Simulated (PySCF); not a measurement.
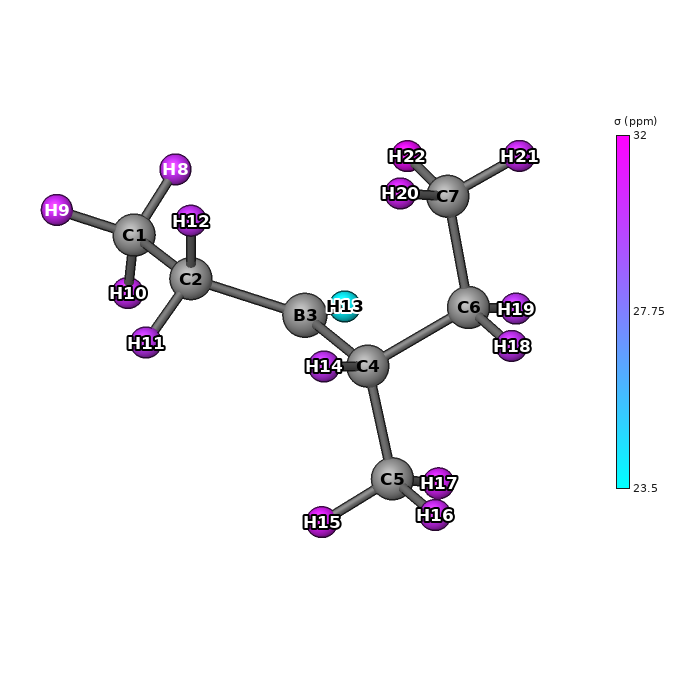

Atoms are coloured by their isotropic NMR shieldings (H only, the others grey). The geometry was computed by an optimisation with GFN2-xTB. No frequency run is at hand to confirm it as a minimum. Method: GIAO PBE0/pcSseg-1 NMR shielding, non-relativistic, gas phase (PySCF 2.14.0).

Give the isotropic NMR shieldings of the H atoms atom by atom.

| atom | σ (ppm) |
| --- | --- |
| H8 | 30.40 |
| H9 | 30.59 |
| H10 | 30.48 |
| H11 | 30.14 |
| H12 | 30.28 |
| H13 | 23.90 |
| H14 | 30.21 |
| H15 | 30.98 |
| H16 | 30.54 |
| H17 | 30.83 |
| H18 | 30.26 |
| H19 | 30.08 |
| H20 | 30.78 |
| H21 | 30.53 |
| H22 | 31.52 |

The geometry is semi-empirical. Around B such bond lengths and angles can be off by a tenth of an ångström or more and by several degrees, and values that hang on the shape move with them.

Timing: the PBE0/pcSseg-1 NMR shielding run behind this (22 atoms in its input) took 32 s of wall time on one thread of Arm Neoverse V1, with a peak memory of 0.86 GiB. The host was shared with other jobs.
